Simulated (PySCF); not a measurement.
Atomic calculation for Re²⁺

System: Re²⁺, configuration 1s2 2s2 2p6 3s2 3p6 3d10 4s2 4p6 4d10 4f14 5s2 5p6 5d4 6p1, multiplicity 6.
Method: unrestricted r2SCAN0, aug-cc-pwCVTZ-PP with ECP60, scalar-relativistic core potential (PySCF).

### Input
```python
from pyscf import gto, scf, dft, mp, cc
mol = gto.M(atom="Re 0 0 0", charge=2, spin=5, symmetry="D2h",
            basis="aug-cc-pwCVTZ-PP",
            ecp="aug-cc-pwCVTZ-PP")
mf = dft.UKS(mol, xc="HYB_MGGA_XC_R2SCAN0")
mf.irrep_nelec = {'Ag': (2, 1), 'B1g': (1, 0), 'B2g': (1, 0), 'B3g': (1, 0), 'B1u': (2, 1), 'B2u': (1, 1), 'B3u': (1, 1)}
mf.kernel()
```

The script is an equivalent of what the driver set up; the driver started from orbitals of its own, so the log can be shorter than this script's would be, and it computed the properties (radii, ⟨L²⟩, response) afterwards. It held the occupations shell by shell, which the script's counts by irreducible representation don't always enforce.

### The program's output (extracts)
```
damping factor = 0
level_shift factor = 0
DIIS = <class 'pyscf.scf.diis.CDIIS'>
diis_start_cycle = 1
diis_space = 10
diis_damp = 0
SCF conv_tol = 1e-09
SCF conv_tol_grad = None
number electrons alpha = 9  beta = 4
XC functionals = HYB_MGGA_XC_R2SCAN0
    M. Bursch, H. Neugebauer, S. Ehlert, and S. Grimme.,  J. Chem. Phys. 156, 134105 (2022)
cycle= 1 E= -77.2293044319768  delta_E= -0.00414  |g|= 0.0155  |ddm|= 0.226
cycle= 2 E= -77.2294041036172  delta_E= -9.97e-05  |g|= 0.00432  |ddm|= 0.0593
cycle= 3 E= -77.2294105144724  delta_E= -6.41e-06  |g|= 0.00093  |ddm|= 0.0162
cycle= 4 E= -77.2294109722615  delta_E= -4.58e-07  |g|= 0.000104  |ddm|= 0.00555
cycle= 5 E= -77.2294109789483  delta_E= -6.69e-09  |g|= 1.21e-05  |ddm|= 0.000883
cycle= 6 E= -77.2294109790964  delta_E= -1.48e-10  |g|= 6.73e-07  |ddm|= 0.000139
converged SCF energy = -77.2294109790964  <S^2> = 8.7516795  2S+1 = 6.0005598
```

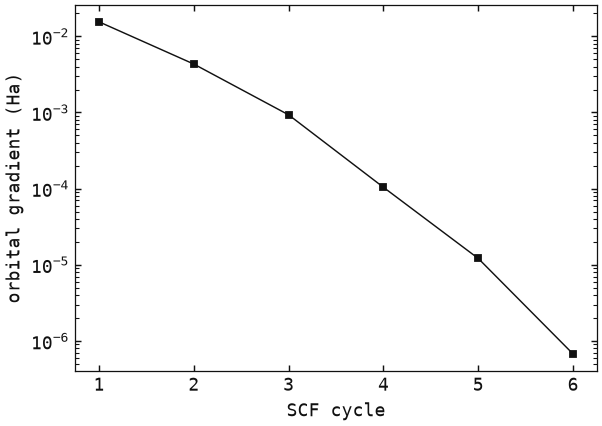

**Figure 1.** Convergence: orbital gradient against the SCF cycle. The residual falls at every step. It goes from 0.015 to 6.7×10⁻⁷ in 6 steps.

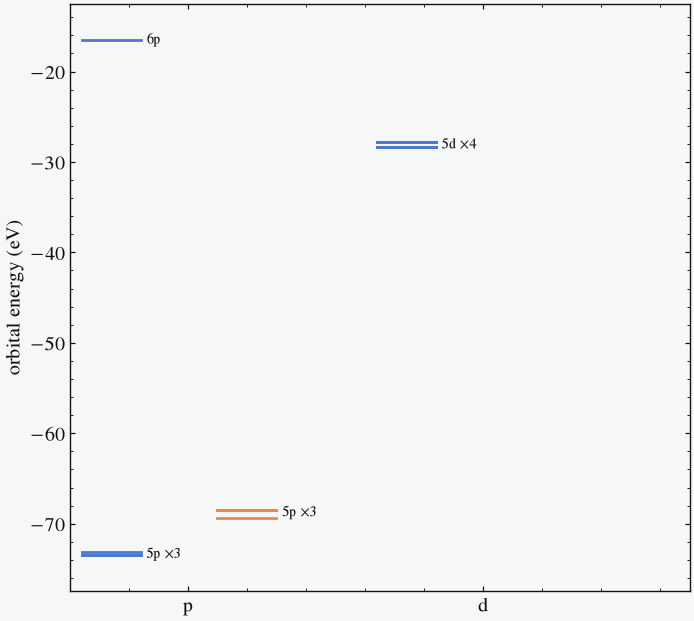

**Figure 2.** Orbital energies of the mean field, from the top down to −73.5 eV, by angular momentum, α spin at the left of each column and β at the right; ×n counts the orbitals under one label. Empty levels that the record names by l alone aren't drawn. The highest filled orbital is 6p α at −16.5 eV, the lowest empty one d α at −23.9 eV.

### Key numbers

- outcome: converged
- total energy (valence electrons, under a core potential): −77.229411 hartree
- ⟨S²⟩: 8.752
- ⟨L²⟩: 8.01
- SCF iterations: 6
- hardware: 1 CPU thread, shared host
- CPU time: 3.7 s (integrals apart)

### Notes

The driver held the occupations shell by shell, and empty d and s levels lie below the filled 6p. This is not the ground configuration of the species. ⟨L²⟩ departs from that of the intended term, so the determinant mixes terms.
